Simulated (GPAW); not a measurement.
Consider wurtzite (GaN)1-x(AlN)x, x = 0.875.

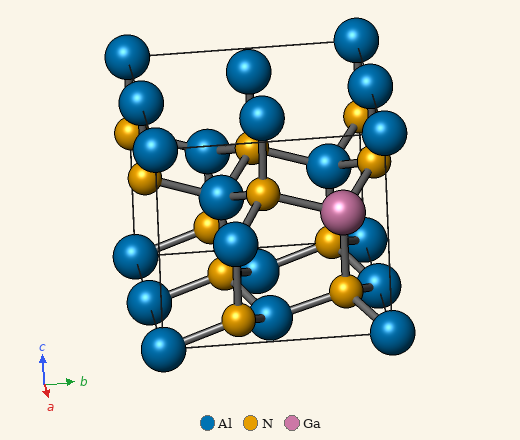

The structure (aluminium blue, nitrogen orange, gallium pink). Bonds to atoms that aren't drawn are left out. Some periodic images of atoms are drawn too.

```xyz
16
Lattice="6.2432 0.0000 0.0000 0.0000 5.4068 0.0000 0.0000 0.0000 5.0074" Properties=species:S:1:pos:R:3 pbc="T T T"
Al    0.0127    0.0083    0.0039
N     0.0043    1.8053    0.6048
Al    0.0149    1.8047    2.5051
N     0.0548    0.0259    3.1182
Al    1.5618    2.7081    0.0043
N     1.5611    4.5036    0.6058
Al    1.5653    4.5014    2.5041
N     1.5629    2.7123    3.1060
Al    3.1095    0.0087    0.0057
N     3.1195    1.8060    0.6066
Al    3.1107    1.8048    2.5072
N     3.0759    0.0255    3.1192
Al    4.6839    2.6911    0.0058
N     4.6826    4.5077    0.5310
Ga    4.6864    4.5068    2.5065
N     4.6844    2.6432    3.1180
```

Absorber: atom 2, with 4 Al at 1.89 Å (tetrahedral). Method: GPAW, LDA, excited-electron core hole (neutral cell), 16-atom cell with 5.0 Å between holes, 4×4×5 k points, dipole transitions, Gaussian full width 0.9 eV up to 4 eV, rising linearly to 3.5 eV at 25 eV.

Q: What does the N K edge look like?

Main maxima up to 23 eV above the zero (height): 2.5 eV (1.85), 4.9 eV (2.31), 7.1 eV (1.91) and 20.8 eV (1.15). A K edge sees empty p states on the absorber. The total-energy difference is 403.52 eV. One term is added: -7.76 eV, since the hole is spin-paired here and a spin-polarised one costs that much less in the free atom (computed apart). The photon energy is then 395.76 eV. The functional leaves an error in such absolute values: in the free atom LDA prices this hole 3.5 eV below PBE (computed apart), and PBE is itself good to a few eV.

The N K spectrum (energy from the bottom of the conduction band, which holds the excited electron; intensity scaled to a mean of 1 over the first 20 eV):

| E (eV) | isotropic | ε ∥ x | ε ∥ y | ε ∥ z |
| --- | --- | --- | --- | --- |
| -2.0 | 0.00 | 0.00 | 0.00 | 0.00 |
| -0.5 | 0.00 | 0.00 | 0.00 | 0.00 |
| 1.0 | 0.19 | 0.22 | 0.16 | 0.19 |
| 2.5 | 1.85 | 1.88 | 1.78 | 1.89 |
| 4.0 | 1.67 | 1.62 | 1.97 | 1.43 |
| 5.5 | 1.99 | 2.13 | 1.89 | 1.94 |
| 7.0 | 1.90 | 1.66 | 1.60 | 2.43 |
| 8.5 | 1.03 | 0.97 | 1.09 | 1.04 |
| 10.0 | 0.66 | 0.79 | 0.81 | 0.38 |
| 11.5 | 0.64 | 0.67 | 0.59 | 0.66 |
| 13.0 | 0.36 | 0.31 | 0.31 | 0.46 |
| 14.5 | 0.46 | 0.45 | 0.47 | 0.45 |
| 16.0 | 0.52 | 0.48 | 0.52 | 0.57 |
| 17.5 | 0.80 | 0.77 | 0.76 | 0.86 |
| 19.0 | 1.07 | 1.14 | 1.07 | 0.99 |
| 20.5 | 1.15 | 1.21 | 1.22 | 1.03 |
| 22.0 | 1.08 | 1.09 | 1.11 | 1.03 |
| 23.5 | 0.81 | 0.77 | 0.77 | 0.91 |

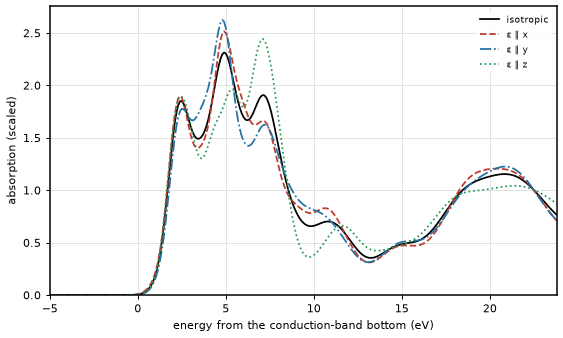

The N K edge.

The holes are only 5.0 Å apart, so the shape is probably not converged with cell size; no larger cell was run here. The mesh is coarse (0.29 Å⁻¹ between points), so small maxima may be mesh ripples. Lifetime broadening is put in by hand, and intensities beyond about 20 eV depend on it and on the partial waves.

What the underlying runs cost (GPAW, LDA, Al7GaN8, 16 atoms, cutoff 500 eV), all on 4 MPI ranks of Intel Xeon Platinum 8581C at 2.10GHz (Emerald Rapids), shared host:

| run | k-mesh | spectrum's k-mesh | empty bands | core hole | wall time |
| --- | --- | --- | --- | --- | --- |
| SCF | 4×5×5 | – | – | – | 39 s |
| core-level spectrum | 3×3×3 | 4×4×5 | 88 | XCH | 75 s |

[Banner, clock and machine lines of the logs are left out without a mark of their own.]

[Logs are printed without paths, hosts, clocks, repeated set-up lines and the standing remarks that a program may print on its own settings, such as how far it seeks lower states.]

[Hosts, paths, dates, database ids (printed as entryN), source tags and the programs' standing remarks are cut or masked in the printed files.]

[Lists of maxima count a maximum above −3 eV only where it reaches 4 % of the highest in the window and stands out from its surroundings by 2 % of it (1.5 % where it reaches 55 %); shoulders and weaker maxima are passed over, and of the rest the first, up to two pre-edge ones and the few strongest are named.]
